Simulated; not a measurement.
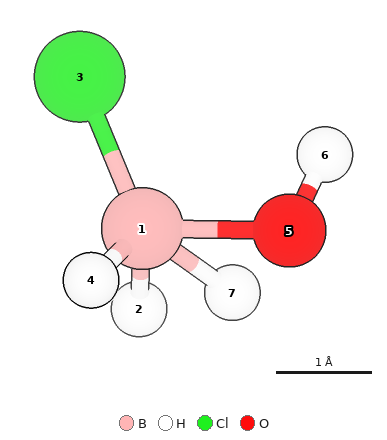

*The starting structure (ball-and-stick view, seen at a tilt; atoms are numbered from 1 in the order of the input).*

# BH4ClO: molecular dynamics (part 1 of 3)

BH4ClO, computed with RKS B3LYP/def2-mTZVP.

It belongs to a series of runs on one base structure; here: dynamics from the highest image of the converged band. Figures and captions count atoms from 1; the log counts them from 0 in places.

## The input
```yaml
crystal:
  periodic: [false, false, false]
  atoms:
    - { symbol: B, position_ang: [0.110766, 0.279776, 0.099287] }
    - { symbol: H, position_ang: [-0.107943, -0.367941, 1.264503] }
    - { symbol: Cl, position_ang: [1.674379, -0.334727, -0.589541] }
    - { symbol: H, position_ang: [-0.868704, 0.160819, -0.551547] }
    - { symbol: O, position_ang: [0.235254, 1.678268, 0.761472] }
    - { symbol: H, position_ang: [1.171236, 1.920538, 0.846657] }
    - { symbol: H, position_ang: [0.044911, 0.627468, 1.46757] }
basis:
  gaussian: { orbitals: def2-mTZVP }
hamiltonian:
  xc: b3lyp
md:
  timestep: 0.5
  n_steps: 200
  ensemble: nve
  temperature: 100.0
  initial_velocities: maxwell_boltzmann
  seed: 8435
```

Run on 1 thread of Arm Neoverse V2, 24 GiB of memory available, shared host.

Launched with:
```bash
dft run input.yaml --threads 1 --pin off --max-ram 2048MiB --backend cpu --events-out ev --progress --plain --runs-dir out
```

## What the program printed
```
Engine: dft, aarch64-unknown-linux-gnu
Functional definition: B3LYP
  parameter a0 = 0.2
  parameter ax = 0.72
  parameter ac = 0.81
  exchange = (1 - a0 - ax)*slater_x + ax*b88_x + a0*exact_x
  correlation = (1 - ac)*vwn_rpa_c + ac*lyp_c
781 factors; integrals over basis functions are off by at most 6.9e-4 eV
mean field evaluation 1: about -15308.3707 eV, gradient 5.0e1 eV
mean field evaluation 2: about -15299.0016 eV, gradient 8.7e1 eV
mean field evaluation 4: about -15312.5852 eV, gradient 2.9e0 eV
mean field evaluation 8: about -15312.6365 eV, gradient 6.5e-2 eV
mean field -15312.63648550 eV, -562.7290115645 hartree, gradient 1.5e-5 eV, S^2 0.000000; 0 other end points of the search recorded, 0 dependent functions left out
the calculation of the forces begins
reference -15312.63671073 eV, -562.7290198412 hartree; 17, 17 occupied and 60, 60 virtual orbitals, 781 factors
md step     0: t =     0.00 fs  T =   100.0 K  F+E_penalty+E_count = -15312.63648550 eV  E_kin = 0.064630 eV  conserved = -15312.57185550 eV  (25 SCF iters)
these checks for a lower state are left out or cut short: starts, cluster_reference, orbital_swaps, neighbouring_geometries, increment
781 factors; integrals over basis functions are off by at most 7.0e-4 eV
mean field evaluation 16: about -15312.6032 eV, gradient 6.0e-1 eV
mean field -15312.63497526 eV, -562.7289560639 hartree, gradient 6.5e-6 eV, S^2 0.000000; 0 other end points of the search recorded, 0 dependent functions left out
the calculation of the forces begins
reference -15312.63520053 eV, -562.7289643427 hartree; 17, 17 occupied and 60, 60 virtual orbitals, 781 factors
md step     1: t =     0.50 fs  T =    97.7 K  F+E_penalty+E_count = -15312.63497526 eV  E_kin = 0.063140 eV  conserved = -15312.57183522 eV  (31 SCF iters)
[... from here on the SCF iterations and repeated set-up lines of each step are left out, up to the last step ...]
md step     2: t =     1.00 fs  T =    91.3 K  F+E_penalty+E_count = -15312.63079381 eV  E_kin = 0.059032 eV  conserved = -15312.57176154 eV  (31 SCF iters)
md step     3: t =     1.50 fs  T =    82.7 K  F+E_penalty+E_count = -15312.62512711 eV  E_kin = 0.053476 eV  conserved = -15312.57165093 eV  (24 SCF iters)
md step     4: t =     2.00 fs  T =    74.6 K  F+E_penalty+E_count = -15312.61972859 eV  E_kin = 0.048196 eV  conserved = -15312.57153247 eV  (24 SCF iters)
md step     5: t =     2.50 fs  T =    69.7 K  F+E_penalty+E_count = -15312.61646499 eV  E_kin = 0.045026 eV  conserved = -15312.57143877 eV  (24 SCF iters)
md step     6: t =     3.00 fs  T =    70.3 K  F+E_penalty+E_count = -15312.61681394 eV  E_kin = 0.045420 eV  conserved = -15312.57139368 eV  (31 SCF iters)
md step     7: t =     3.50 fs  T =    77.5 K  F+E_penalty+E_count = -15312.62150219 eV  E_kin = 0.050100 eV  conserved = -15312.57140180 eV  (31 SCF iters)
md step     8: t =     4.00 fs  T =    91.3 K  F+E_penalty+E_count = -15312.63043653 eV  E_kin = 0.058989 eV  conserved = -15312.57144714 eV  (31 SCF iters)
md step     9: t =     4.50 fs  T =   110.6 K  F+E_penalty+E_count = -15312.64295036 eV  E_kin = 0.071449 eV  conserved = -15312.57150092 eV  (31 SCF iters)
md step    10: t =     5.00 fs  T =   134.2 K  F+E_penalty+E_count = -15312.65824662 eV  E_kin = 0.086711 eV  conserved = -15312.57153518 eV  (31 SCF iters)
md step    11: t =     5.50 fs  T =   161.4 K  F+E_penalty+E_count = -15312.67583471 eV  E_kin = 0.104301 eV  conserved = -15312.57153410 eV  (31 SCF iters)
md step    12: t =     6.00 fs  T =   192.3 K  F+E_penalty+E_count = -15312.69578735 eV  E_kin = 0.124288 eV  conserved = -15312.57149886 eV  (31 SCF iters)
md step    13: t =     6.50 fs  T =   227.9 K  F+E_penalty+E_count = -15312.71874519 eV  E_kin = 0.147302 eV  conserved = -15312.57144369 eV  (31 SCF iters)
md step    14: t =     7.00 fs  T =   269.7 K  F+E_penalty+E_count = -15312.74571780 eV  E_kin = 0.174329 eV  conserved = -15312.57138916 eV  (31 SCF iters)
md step    15: t =     7.50 fs  T =   319.4 K  F+E_penalty+E_count = -15312.77779548 eV  E_kin = 0.206444 eV  conserved = -15312.57135165 eV  (30 SCF iters)
md step    16: t =     8.00 fs  T =   378.4 K  F+E_penalty+E_count = -15312.81591123 eV  E_kin = 0.244574 eV  conserved = -15312.57133692 eV  (30 SCF iters)
md step    17: t =     8.50 fs  T =   447.8 K  F+E_penalty+E_count = -15312.86075793 eV  E_kin = 0.289422 eV  conserved = -15312.57133586 eV  (27 SCF iters)
md step    18: t =     9.00 fs  T =   528.5 K  F+E_penalty+E_count = -15312.91291437 eV  E_kin = 0.341588 eV  conserved = -15312.57132660 eV  (30 SCF iters)
md step    19: t =     9.50 fs  T =   621.7 K  F+E_penalty+E_count = -15312.97312546 eV  E_kin = 0.401835 eV  conserved = -15312.57129032 eV  (30 SCF iters)
md step    20: t =    10.00 fs  T =   729.2 K  F+E_penalty+E_count = -15313.04249970 eV  E_kin = 0.471263 eV  conserved = -15312.57123669 eV  (30 SCF iters)
md step    21: t =    10.50 fs  T =   852.6 K  F+E_penalty+E_count = -15313.12226199 eV  E_kin = 0.551042 eV  conserved = -15312.57121980 eV  (30 SCF iters)
md step    22: t =    11.00 fs  T =   992.7 K  F+E_penalty+E_count = -15313.21288673 eV  E_kin = 0.641575 eV  conserved = -15312.57131129 eV  (30 SCF iters)
md step    23: t =    11.50 fs  T =  1147.3 K  F+E_penalty+E_count = -15313.31304762 eV  E_kin = 0.741512 eV  conserved = -15312.57153533 eV  (30 SCF iters)
md step    24: t =    12.00 fs  T =  1311.3 K  F+E_penalty+E_count = -15313.41932834 eV  E_kin = 0.847502 eV  conserved = -15312.57182605 eV  (29 SCF iters)
md step    25: t =    12.50 fs  T =  1478.0 K  F+E_penalty+E_count = -15313.52726683 eV  E_kin = 0.955202 eV  conserved = -15312.57206466 eV  (30 SCF iters)
md step    26: t =    13.00 fs  T =  1641.7 K  F+E_penalty+E_count = -15313.63317712 eV  E_kin = 1.061013 eV  conserved = -15312.57216389 eV  (30 SCF iters)
md step    27: t =    13.50 fs  T =  1800.1 K  F+E_penalty+E_count = -15313.73550684 eV  E_kin = 1.163385 eV  conserved = -15312.57212185 eV  (30 SCF iters)
md step    28: t =    14.00 fs  T =  1954.0 K  F+E_penalty+E_count = -15313.83490588 eV  E_kin = 1.262892 eV  conserved = -15312.57201384 eV  (29 SCF iters)
md step    29: t =    14.50 fs  T =  2106.1 K  F+E_penalty+E_count = -15313.93309641 eV  E_kin = 1.361150 eV  conserved = -15312.57194650 eV  (30 SCF iters)
md step    30: t =    15.00 fs  T =  2257.8 K  F+E_penalty+E_count = -15314.03122909 eV  E_kin = 1.459221 eV  conserved = -15312.57200840 eV  (30 SCF iters)
md step    31: t =    15.50 fs  T =  2408.0 K  F+E_penalty+E_count = -15314.12850823 eV  E_kin = 1.556277 eV  conserved = -15312.57223148 eV  (30 SCF iters)
md step    32: t =    16.00 fs  T =  2551.6 K  F+E_penalty+E_count = -15314.22169685 eV  E_kin = 1.649124 eV  conserved = -15312.57257307 eV  (30 SCF iters)
md step    33: t =    16.50 fs  T =  2681.2 K  F+E_penalty+E_count = -15314.30579662 eV  E_kin = 1.732874 eV  conserved = -15312.57292257 eV  (30 SCF iters)
md step    34: t =    17.00 fs  T =  2789.1 K  F+E_penalty+E_count = -15314.37576748 eV  E_kin = 1.802623 eV  conserved = -15312.57314480 eV  (30 SCF iters)
md step    35: t =    17.50 fs  T =  2870.8 K  F+E_penalty+E_count = -15314.42856909 eV  E_kin = 1.855410 eV  conserved = -15312.57315958 eV  (30 SCF iters)
md step    36: t =    18.00 fs  T =  2926.3 K  F+E_penalty+E_count = -15314.46429963 eV  E_kin = 1.891286 eV  conserved = -15312.57301398 eV  (26 SCF iters)
md step    37: t =    18.50 fs  T =  2959.3 K  F+E_penalty+E_count = -15314.48544123 eV  E_kin = 1.912588 eV  conserved = -15312.57285302 eV  (30 SCF iters)
md step    38: t =    19.00 fs  T =  2973.8 K  F+E_penalty+E_count = -15314.49472057 eV  E_kin = 1.921942 eV  conserved = -15312.57277860 eV  (30 SCF iters)
md step    39: t =    19.50 fs  T =  2972.1 K  F+E_penalty+E_count = -15314.49362461 eV  E_kin = 1.920881 eV  conserved = -15312.57274349 eV  (30 SCF iters)
md step    40: t =    20.00 fs  T =  2956.0 K  F+E_penalty+E_count = -15314.48304964 eV  E_kin = 1.910433 eV  conserved = -15312.57261625 eV  (30 SCF iters)
md step    41: t =    20.50 fs  T =  2928.8 K  F+E_penalty+E_count = -15314.46520460 eV  E_kin = 1.892881 eV  conserved = -15312.57232401 eV  (30 SCF iters)
md step    42: t =    21.00 fs  T =  2897.7 K  F+E_penalty+E_count = -15314.44471953 eV  E_kin = 1.872806 eV  conserved = -15312.57191318 eV  (30 SCF iters)
md step    43: t =    21.50 fs  T =  2872.4 K  F+E_penalty+E_count = -15314.42796598 eV  E_kin = 1.856452 eV  conserved = -15312.57151434 eV  (30 SCF iters)
md step    44: t =    22.00 fs  T =  2862.2 K  F+E_penalty+E_count = -15314.42110238 eV  E_kin = 1.849845 eV  conserved = -15312.57125751 eV  (23 SCF iters)
md step    45: t =    22.50 fs  T =  2873.0 K  F+E_penalty+E_count = -15314.42806035 eV  E_kin = 1.856843 eV  conserved = -15312.57121777 eV  (23 SCF iters)
md step    46: t =    23.00 fs  T =  2905.7 K  F+E_penalty+E_count = -15314.44932767 eV  E_kin = 1.877922 eV  conserved = -15312.57140565 eV  (24 SCF iters)
md step    47: t =    23.50 fs  T =  2955.4 K  F+E_penalty+E_count = -15314.48181653 eV  E_kin = 1.910061 eV  conserved = -15312.57175509 eV  (23 SCF iters)
md step    48: t =    24.00 fs  T =  3013.8 K  F+E_penalty+E_count = -15314.51993528 eV  E_kin = 1.947802 eV  conserved = -15312.57213284 eV  (30 SCF iters)
md step    49: t =    24.50 fs  T =  3071.7 K  F+E_penalty+E_count = -15314.55763403 eV  E_kin = 1.985236 eV  conserved = -15312.57239788 eV  (30 SCF iters)
md step    50: t =    25.00 fs  T =  3122.6 K  F+E_penalty+E_count = -15314.59057697 eV  E_kin = 2.018105 eV  conserved = -15312.57247155 eV  (30 SCF iters)
md step    51: t =    25.50 fs  T =  3164.0 K  F+E_penalty+E_count = -15314.61731439 eV  E_kin = 2.044919 eV  conserved = -15312.57239567 eV  (30 SCF iters)
md step    52: t =    26.00 fs  T =  3197.1 K  F+E_penalty+E_count = -15314.63860543 eV  E_kin = 2.066288 eV  conserved = -15312.57231726 eV  (30 SCF iters)
md step    53: t =    26.50 fs  T =  3222.7 K  F+E_penalty+E_count = -15314.65522677 eV  E_kin = 2.082861 eV  conserved = -15312.57236573 eV  (29 SCF iters)
md step    54: t =    27.00 fs  T =  3239.4 K  F+E_penalty+E_count = -15314.66613496 eV  E_kin = 2.093614 eV  conserved = -15312.57252082 eV  (29 SCF iters)
md step    55: t =    27.50 fs  T =  3243.2 K  F+E_penalty+E_count = -15314.66874968 eV  E_kin = 2.096100 eV  conserved = -15312.57264997 eV  (26 SCF iters)
md step    56: t =    28.00 fs  T =  3231.1 K  F+E_penalty+E_count = -15314.66088994 eV  E_kin = 2.088247 eV  conserved = -15312.57264287 eV  (29 SCF iters)
md step    57: t =    28.50 fs  T =  3202.8 K  F+E_penalty+E_count = -15314.64243400 eV  E_kin = 2.069941 eV  conserved = -15312.57249336 eV  (29 SCF iters)
md step    58: t =    29.00 fs  T =  3161.4 K  F+E_penalty+E_count = -15314.61548606 eV  E_kin = 2.043216 eV  conserved = -15312.57227003 eV  (29 SCF iters)
md step    59: t =    29.50 fs  T =  3112.0 K  F+E_penalty+E_count = -15314.58336368 eV  E_kin = 2.011309 eV  conserved = -15312.57205509 eV  (30 SCF iters)
md step    60: t =    30.00 fs  T =  3059.6 K  F+E_penalty+E_count = -15314.54930678 eV  E_kin = 1.977402 eV  conserved = -15312.57190448 eV  (30 SCF iters)
md step    61: t =    30.50 fs  T =  3007.5 K  F+E_penalty+E_count = -15314.51555623 eV  E_kin = 1.943720 eV  conserved = -15312.57183662 eV  (30 SCF iters)
md step    62: t =    31.00 fs  T =  2957.2 K  F+E_penalty+E_count = -15314.48306119 eV  E_kin = 1.911233 eV  conserved = -15312.57182849 eV  (30 SCF iters)
md step    63: t =    31.50 fs  T =  2909.0 K  F+E_penalty+E_count = -15314.45187925 eV  E_kin = 1.880062 eV  conserved = -15312.57181701 eV  (31 SCF iters)
md step    64: t =    32.00 fs  T =  2863.2 K  F+E_penalty+E_count = -15314.42218950 eV  E_kin = 1.850465 eV  conserved = -15312.57172442 eV  (31 SCF iters)
md step    65: t =    32.50 fs  T =  2822.1 K  F+E_penalty+E_count = -15314.39547013 eV  E_kin = 1.823954 eV  conserved = -15312.57151591 eV  (31 SCF iters)
md step    66: t =    33.00 fs  T =  2790.8 K  F+E_penalty+E_count = -15314.37493629 eV  E_kin = 1.803673 eV  conserved = -15312.57126318 eV  (31 SCF iters)
md step    67: t =    33.50 fs  T =  2774.7 K  F+E_penalty+E_count = -15314.36440738 eV  E_kin = 1.793287 eV  conserved = -15312.57112024 eV  (24 SCF iters)
md step    68: t =    34.00 fs  T =  2777.0 K  F+E_penalty+E_count = -15314.36600337 eV  E_kin = 1.794804 eV  conserved = -15312.57119975 eV  (24 SCF iters)
md step    69: t =    34.50 fs  T =  2796.0 K  F+E_penalty+E_count = -15314.37850637 eV  E_kin = 1.807049 eV  conserved = -15312.57145721 eV  (24 SCF iters)
md step    70: t =    35.00 fs  T =  2825.7 K  F+E_penalty+E_count = -15314.39800900 eV  E_kin = 1.826280 eV  conserved = -15312.57172853 eV  (31 SCF iters)
md step    71: t =    35.50 fs  T =  2860.1 K  F+E_penalty+E_count = -15314.42034859 eV  E_kin = 1.848480 eV  conserved = -15312.57186838 eV  (31 SCF iters)
md step    72: t =    36.00 fs  T =  2895.6 K  F+E_penalty+E_count = -15314.44330386 eV  E_kin = 1.871457 eV  conserved = -15312.57184650 eV  (31 SCF iters)
md step    73: t =    36.50 fs  T =  2932.7 K  F+E_penalty+E_count = -15314.46711840 eV  E_kin = 1.895388 eV  conserved = -15312.57173067 eV  (26 SCF iters)
md step    74: t =    37.00 fs  T =  2973.7 K  F+E_penalty+E_count = -15314.49350699 eV  E_kin = 1.921886 eV  conserved = -15312.57162054 eV  (31 SCF iters)
md step    75: t =    37.50 fs  T =  3021.1 K  F+E_penalty+E_count = -15314.52410651 eV  E_kin = 1.952508 eV  conserved = -15312.57159815 eV  (31 SCF iters)
md step    76: t =    38.00 fs  T =  3075.2 K  F+E_penalty+E_count = -15314.55917724 eV  E_kin = 1.987474 eV  conserved = -15312.57170276 eV  (31 SCF iters)
md step    77: t =    38.50 fs  T =  3133.3 K  F+E_penalty+E_count = -15314.59699218 eV  E_kin = 2.025071 eV  conserved = -15312.57192069 eV  (30 SCF iters)
md step    78: t =    39.00 fs  T =  3190.3 K  F+E_penalty+E_count = -15314.63410094 eV  E_kin = 2.061919 eV  conserved = -15312.57218229 eV  (30 SCF iters)
md step    79: t =    39.50 fs  T =  3240.1 K  F+E_penalty+E_count = -15314.66646350 eV  E_kin = 2.094080 eV  conserved = -15312.57238357 eV  (31 SCF iters)
md step    80: t =    40.00 fs  T =  3278.1 K  F+E_penalty+E_count = -15314.69105816 eV  E_kin = 2.118611 eV  conserved = -15312.57244718 eV  (30 SCF iters)
md step    81: t =    40.50 fs  T =  3302.8 K  F+E_penalty+E_count = -15314.70702014 eV  E_kin = 2.134629 eV  conserved = -15312.57239127 eV  (30 SCF iters)
md step    82: t =    41.00 fs  T =  3315.8 K  F+E_penalty+E_count = -15314.71530763 eV  E_kin = 2.142972 eV  conserved = -15312.57233602 eV  (31 SCF iters)
md step    83: t =    41.50 fs  T =  3318.1 K  F+E_penalty+E_count = -15314.71689996 eV  E_kin = 2.144503 eV  conserved = -15312.57239698 eV  (31 SCF iters)
md step    84: t =    42.00 fs  T =  3308.9 K  F+E_penalty+E_count = -15314.71110564 eV  E_kin = 2.138545 eV  conserved = -15312.57256101 eV  (30 SCF iters)
md step    85: t =    42.50 fs  T =  3284.9 K  F+E_penalty+E_count = -15314.69575342 eV  E_kin = 2.123062 eV  conserved = -15312.57269126 eV  (30 SCF iters)
md step    86: t =    43.00 fs  T =  3243.9 K  F+E_penalty+E_count = -15314.66918963 eV  E_kin = 2.096533 eV  conserved = -15312.57265659 eV  (30 SCF iters)
md step    87: t =    43.50 fs  T =  3187.1 K  F+E_penalty+E_count = -15314.63223518 eV  E_kin = 2.059802 eV  conserved = -15312.57243320 eV  (30 SCF iters)
md step    88: t =    44.00 fs  T =  3120.1 K  F+E_penalty+E_count = -15314.58858827 eV  E_kin = 2.016492 eV  conserved = -15312.57209659 eV  (31 SCF iters)
md step    89: t =    44.50 fs  T =  3051.1 K  F+E_penalty+E_count = -15314.54369292 eV  E_kin = 1.971934 eV  conserved = -15312.57175918 eV  (31 SCF iters)
md step    90: t =    45.00 fs  T =  2988.5 K  F+E_penalty+E_count = -15314.50298204 eV  E_kin = 1.931465 eV  conserved = -15312.57151678 eV  (30 SCF iters)
```

The B3LYP/def2-mTZVP dynamics run behind this (7 atoms in its input) took 5.8 min on one thread of Arm Neoverse V2. The machine was shared, and the program was a development build.
